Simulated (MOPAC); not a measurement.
# AlNH2Br: ts check calculation

System: AlNH2Br, multiplicity 2, SMILES [NH2][Al][Br].
Method: PM6-D3H4, unrestricted, dispersion D3H4 (MOPAC 23.2.5).

The geometry was optimised with PM6-D3H4.

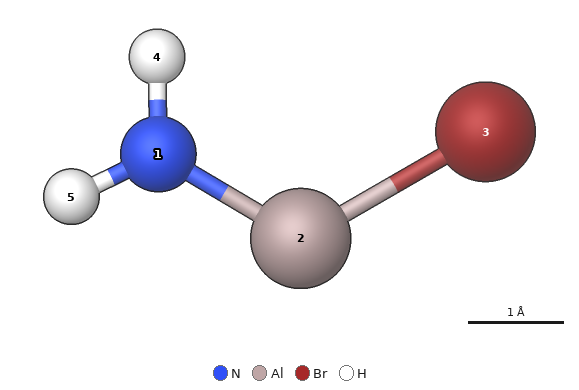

The input geometry (ball-and-stick view, seen on its broad side; atoms are numbered from 1 in the order of the input). Sticks mark near contacts.

## The input (input.mop)
```
UHF DOUBLET FORCETS PM6-D3H4 AUX(PRECISION=6) THREADS=1


N      0.002140 +1     0.001918 +1    -0.027349 +1
Al     1.744194 +1    -0.002521 +1    -0.005191 +1
Br     2.849560 +1     1.964751 +1     0.003916 +1
H     -0.529057 +1     0.881862 +1    -0.036359 +1
H     -0.558081 +1    -0.854326 +1    -0.032279 +1
```

Command:
```bash
mopac input.mop
```

## Output
```
MOPAC v23.2.5
PM6-D3H4 CALCULATION RESULTS

 *  PM6-D3H4   - CORRECT DISPERSION AND HYDROGEN BOND TERMS USING THE D3H4 METHOD
 *  DOUBLET    - SPIN STATE DEFINED AS A DOUBLET
 *  UHF        - UNRESTRICTED HARTREE-FOCK CALCULATION
 *  FORCETS    - VERIFY THAT TRANSITION STATE IS GENUINE
 *  THREADS=1  - MULTI-THREADING NOT USED
 *  AUX        - OUTPUT AUXILIARY INFORMATION
UHF DOUBLET FORCETS PM6-D3H4 AUX(PRECISION=6) THREADS=1

   ATOM   CHEMICAL          X               Y               Z
  NUMBER   SYMBOL      (ANGSTROMS)     (ANGSTROMS)     (ANGSTROMS)

     1       N          0.00214000  *   0.00191800  *  -0.02734900  *
     2      Al          1.74419400  *  -0.00252100  *  -0.00519100  *
     3      Br          2.84956000  *   1.96475100  *   0.00391600  *
     4       H         -0.52905700  *   0.88186200  *  -0.03635900  *
     5       H         -0.55808100  *  -0.85432600  *  -0.03227900  *

          CARTESIAN COORDINATES

    NO.       ATOM           X           Y           Z

     1         N          0.0021      0.0019     -0.0273
     2        Al          1.7442     -0.0025     -0.0052
     3        Br          2.8496      1.9648      0.0039
     4         H         -0.5291      0.8819     -0.0364
     5         H         -0.5581     -0.8543     -0.0323

           Empirical Formula: H2 N Al Br  =     5 atoms

      MOLECULAR POINT GROUP   :   Cs

 DOUBLET STATE CALCULATION

          UHF CALCULATION, NO. OF ALPHA ELECTRONS =    9
                           NO. OF BETA  ELECTRONS =    8

          HEAT OF FORMATION =       2.741239 KCALS/MOLE
 DIPOLE           X         Y         Z       TOTAL
 POINT-CHG.    -1.604    -2.727    -0.014     3.163
 HYBRID        -0.548     0.754    -0.009     0.932
 SUM           -2.152    -1.973    -0.022     2.919

          GRADIENT NORM =   0.02939

          ORIENTATION OF MOLECULE IN FORCE CALCULATION

    NO.       ATOM         X         Y         Z

     1          N       0.0021    0.0019   -0.0273
     2         Al       1.7442   -0.0025   -0.0052
     3         Br       2.8496    1.9648    0.0039
     4          H      -0.5291    0.8819   -0.0364
     5          H      -0.5581   -0.8543   -0.0323

    FIRST DERIVATIVES WILL BE USED IN THE CALCULATION OF SECOND DERIVATIVES

          ESTIMATED TIME TO COMPLETE CALCULATION =        0.23 SECONDS
 STEP:   1 TIME =     0.02 SECS, INTEGRAL =      0.02 TIME LEFT: 172799.98
 STEP:   2 TIME =     0.01 SECS, INTEGRAL =      0.02 TIME LEFT: 172799.97
 STEP:   3 TIME =     0.02 SECS, INTEGRAL =      0.04 TIME LEFT: 172799.95
 STEP:   4 TIME =     0.02 SECS, INTEGRAL =      0.05 TIME LEFT: 172799.94
 STEP:   5 TIME =     0.01 SECS, INTEGRAL =      0.06 TIME LEFT: 172799.93
 STEP:   6 TIME =     0.02 SECS, INTEGRAL =      0.08 TIME LEFT: 172799.91
 STEP:   7 TIME =     0.01 SECS, INTEGRAL =      0.09 TIME LEFT: 172799.91
 STEP:   8 TIME =     0.02 SECS, INTEGRAL =      0.10 TIME LEFT: 172799.89
 STEP:   9 TIME =     0.02 SECS, INTEGRAL =      0.12 TIME LEFT: 172799.88
 STEP:  10 TIME =     0.01 SECS, INTEGRAL =      0.12 TIME LEFT: 172799.87
 STEP:  11 TIME =     0.01 SECS, INTEGRAL =      0.13 TIME LEFT: 172799.86
 STEP:  12 TIME =     0.02 SECS, INTEGRAL =      0.15 TIME LEFT: 172799.84
 STEP:  13 TIME =     0.01 SECS, INTEGRAL =      0.16 TIME LEFT: 172799.84
 STEP:  14 TIME =     0.01 SECS, INTEGRAL =      0.16 TIME LEFT: 172799.83
 STEP:  15 TIME =     0.02 SECS, INTEGRAL =      0.18 TIME LEFT: 172799.81

(To convert to Hartree/Bohr^2, multiply by (10^(-21) x N x a0^2)/(4.184 x 627.51) =  0.0642)

           FORCE MATRIX IN MILLIDYNES/ANGSTROM

                  N  1      Al  2      Br  3       H  4       H  5
 ------------------------------------------------------------------
     N    1  10.413139
    Al    2   4.563668   6.681084
    Br    3   0.252659   2.663416   2.772578
     H    4   3.867185   0.655702   0.043867   4.555915
     H    5   3.952097   0.598209   0.044616   0.675798   4.627181

          MOLECULAR WEIGHT =  122.91

          ROTATIONAL CONSTANTS IN CM(-1)

          A =    0.94310996   B =    0.07889112   C =    0.07280131

           PRINCIPAL MOMENTS OF INERTIA IN UNITS OF 10**(-40)*GRAM-CM**2

          A =       29.6813   B =      354.8277   C =      384.5089

          HEAT OF FORMATION =       2.741239 KCALS/MOLE

          ZERO POINT ENERGY      14.537 KCAL/MOL

         NOTE: SYSTEM IS NOT A GROUND STATE, THEREFORE ZERO POINT
         ENERGY IS NOT MEANINGFULL. ZERO POINT ENERGY PRINTED
         DOES NOT INCLUDE THE  4 IMAGINARY FREQUENCIES

                         Atoms used in the FORCETS calculation

             1     N   0.00214000 +1   0.00191800 +1  -0.02734900 +1
             2    Al   1.74419400 +1  -0.00252100 +1  -0.00519100 +1
             3    Br   2.84956000 +1   1.96475100 +1   0.00391600 +1
             4     H  -0.52905700 +1   0.88186200 +1  -0.03635900 +1
             5     H  -0.55808100 +1  -0.85432600 +1  -0.03227900 +1

           NORMAL COORDINATE ANALYSIS (Total motion = 1 Angstrom)

   Root No.       1         2         3         4         5         6         7         8

                 1 A"      1 A'      3 ????    4 ????    5 ????    6 ????    7 ????    8 ????

                -335.0      -8.3      -3.2      -0.3       2.5       6.4      35.6     131.0

           1    0.0010   -0.0908    0.0833    0.1671    0.1545   -0.0185   -0.0104    0.0855
           2   -0.0001    0.2160    0.0158   -0.0959    0.0908    0.0104    0.0169    0.1774
           3   -0.0891   -0.0043    0.1666   -0.0473   -0.0192    0.2369   -0.1852    0.0016
           4   -0.0003   -0.0909    0.0824    0.1672    0.1548   -0.0171   -0.0149    0.0831
           5    0.0000    0.0695    0.0101   -0.0951    0.1754   -0.0009    0.0033   -0.0749
           6    0.0143   -0.0319    0.2347   -0.0564   -0.0189    0.1239    0.1648    0.0002
           7    0.0000    0.0710    0.0884    0.1668    0.0601   -0.0024    0.0010   -0.0453
           8   -0.0000   -0.0216    0.0068   -0.0947    0.2287   -0.0082   -0.0049   -0.0130
           9   -0.0007   -0.0019    0.2038   -0.0731   -0.0614   -0.0823   -0.0303   -0.0004
          10   -0.0064   -0.0169    0.0870    0.1667    0.1119   -0.0127    0.0011    0.2370
          11    0.0015    0.2609    0.0175   -0.0962    0.0649    0.0138    0.0208    0.2716
          12    0.5039    0.0243    0.1179   -0.0500   -0.0378    0.2209   -0.4795    0.0044
          13   -0.0053   -0.1630    0.0803    0.1674    0.1960   -0.0252   -0.0182   -0.0627
          14    0.0013    0.2633    0.0178   -0.0962    0.0636    0.0142    0.0218    0.2766
          15    0.3918   -0.0158    0.1761   -0.0392   -0.0007    0.3315   -0.1346   -0.0007

   Root No.       9        10        11        12        13        14        15

                 2 A"      2 A'      3 A'      4 A'      5 A'      6 A'      7 A'

                 308.4     463.8     954.9     964.0    1649.6    2783.8    2868.4

           1   -0.0001    0.1113    0.0351    0.2627   -0.0597    0.0030   -0.0299
           2    0.0000    0.0222   -0.0728    0.0333    0.0008   -0.0535   -0.0073
           3    0.0037    0.0014    0.0007    0.0032   -0.0008    0.0002   -0.0004
           4    0.0002    0.0889   -0.0211   -0.1612    0.0017    0.0006   -0.0025
           5    0.0000    0.2832    0.0269   -0.0204    0.0003   -0.0010   -0.0003
           6   -0.0224    0.0004   -0.0003   -0.0020    0.0000    0.0000   -0.0000
           7   -0.0001   -0.0522   -0.0000    0.0018   -0.0001    0.0000    0.0000
           8   -0.0000   -0.0967   -0.0016    0.0036   -0.0001   -0.0000    0.0001
           9    0.0051   -0.0004    0.0000    0.0000    0.0000    0.0000    0.0000
          10    0.0051   -0.0975    0.4284    0.0712    0.3999   -0.3007    0.1933
          11   -0.0011   -0.1111    0.2045   -0.0636    0.2470    0.4527   -0.3675
          12   -0.4087    0.0004    0.0048    0.0015    0.0046   -0.0050    0.0034
          13   -0.0069    0.3117   -0.3512    0.4528    0.3900    0.2425    0.2854
          14    0.0013   -0.1139    0.2090   -0.1370   -0.2595    0.3203    0.4718
          15    0.5600    0.0034   -0.0050    0.0061    0.0056    0.0023    0.0024

           MASS-WEIGHTED COORDINATE ANALYSIS (NORMAL COORDINATES)

   Root No.       1         2         3         4         5         6         7         8

                 1 A"      1 A'      3 ????    4 ????    5 ????    6 ????    7 ????    8 ????

                -335.0      -8.3      -3.2      -0.3       2.5       6.4      35.6     131.0

           1    0.0053   -0.2565    0.1255    0.2774    0.2222   -0.0500   -0.0311    0.2839
           2   -0.0006    0.6098    0.0238   -0.1592    0.1306    0.0282    0.0509    0.5892
           3   -0.4593   -0.0120    0.2511   -0.0785   -0.0277    0.6394   -0.5564    0.0052
           4   -0.0018   -0.3561    0.1724    0.3853    0.3089   -0.0642   -0.0622    0.3829
           5    0.0002    0.2725    0.0211   -0.2191    0.3501   -0.0032    0.0137   -0.3451
           6    0.1024   -0.1251    0.4908   -0.1299   -0.0377    0.4640    0.6871    0.0010
           7    0.0001    0.4790    0.3181    0.6614    0.2066   -0.0154    0.0075   -0.3594
           8   -0.0003   -0.1457    0.0245   -0.3757    0.7856   -0.0529   -0.0353   -0.1028
           9   -0.0089   -0.0130    0.7335   -0.2899   -0.2110   -0.5307   -0.2176   -0.0035
          10   -0.0088   -0.0128    0.0351    0.0742    0.0432   -0.0092    0.0009    0.2111
          11    0.0021    0.1976    0.0071   -0.0428    0.0250    0.0100    0.0168    0.2419
          12    0.6965    0.0184    0.0476   -0.0222   -0.0146    0.1599   -0.3865    0.0039
          13   -0.0074   -0.1234    0.0325    0.0746    0.0756   -0.0182   -0.0146   -0.0558
          14    0.0017    0.1994    0.0072   -0.0428    0.0245    0.0103    0.0176    0.2463
          15    0.5415   -0.0119    0.0712   -0.0175   -0.0003    0.2400   -0.1085   -0.0006

   Root No.       9        10        11        12        13        14        15

                 2 A"      2 A'      3 A'      4 A'      5 A'      6 A'      7 A'

                 308.4     463.8     954.9     964.0    1649.6    2783.8    2868.4

           1   -0.0004    0.2179    0.1824    0.7075   -0.3179    0.0160   -0.1592
           2    0.0002    0.0435   -0.3781    0.0897    0.0042   -0.2832   -0.0389
           3    0.0195    0.0027    0.0034    0.0088   -0.0040    0.0009   -0.0019
           4    0.0016    0.2416   -0.1518   -0.6026    0.0123    0.0043   -0.0182
           5    0.0004    0.7693    0.1942   -0.0764    0.0024   -0.0076   -0.0022
           6   -0.1648    0.0010   -0.0025   -0.0075    0.0000    0.0001   -0.0002
           7   -0.0009   -0.2443   -0.0002    0.0115   -0.0008    0.0000    0.0004
           8   -0.0004   -0.4520   -0.0193    0.0232   -0.0012   -0.0002    0.0008
           9    0.0642   -0.0020    0.0001    0.0001    0.0000    0.0000    0.0000
          10    0.0072   -0.0512    0.5972    0.0515    0.5712   -0.4266    0.2761
          11   -0.0015   -0.0583    0.2850   -0.0459    0.3529    0.6423   -0.5251
          12   -0.5801    0.0002    0.0067    0.0011    0.0066   -0.0071    0.0049
          13   -0.0099    0.1637   -0.4896    0.3271    0.5572    0.3441    0.4078
          14    0.0019   -0.0598    0.2913   -0.0990   -0.3707    0.4544    0.6742
          15    0.7948    0.0018   -0.0070    0.0044    0.0080    0.0032    0.0035

 *                    *
 * JOB ENDED NORMALLY *
 *                    *

 TOTAL JOB TIME:             0.20 SECONDS

 == MOPAC DONE ==
```

## Key numbers

```json
{"quantity": "outcome", "value": "converged"}
{"quantity": "heat of formation", "value": "2.74 kcal/mol"}
{"quantity": "basis functions", "value": "24"}
{"quantity": "hardware", "value": "1 thread of Arm Neoverse N1, 54 GiB of memory available, shared host"}
{"quantity": "peak memory", "value": "0.12 GiB"}
```

## Remarks

MOPAC's energies along a path are heats of formation.
